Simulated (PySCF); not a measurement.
```yaml
atoms:
  - { symbol: At, position_ang: [0.0000, 0.0000, -1.3990] }
  - { symbol: At, position_ang: [0.0000, 0.0000, 1.3990] }
```

Core potentials replace the inner electrons of At.

All numbers below come from PySCF, PBE0/def2-SVP, non-relativistic Hamiltonian with scalar-relativistic core potentials where named, at a bond length of 2.798 Å.

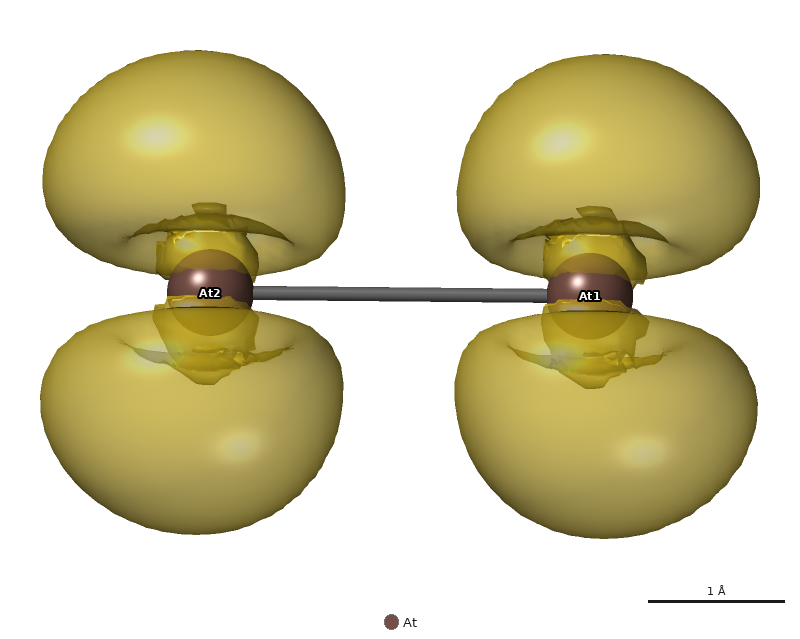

At₂ (charge +1, doublet). Isosurface of the spin density at +0.015 e/Å³ (yellow), seen from one side.

Question: Which atoms carry the spin?

Answer: The unpaired spin (1 electron) lies mostly on At1 (about 0.5) and At2 (about 0.5), in electrons by Hirshfeld's partition.
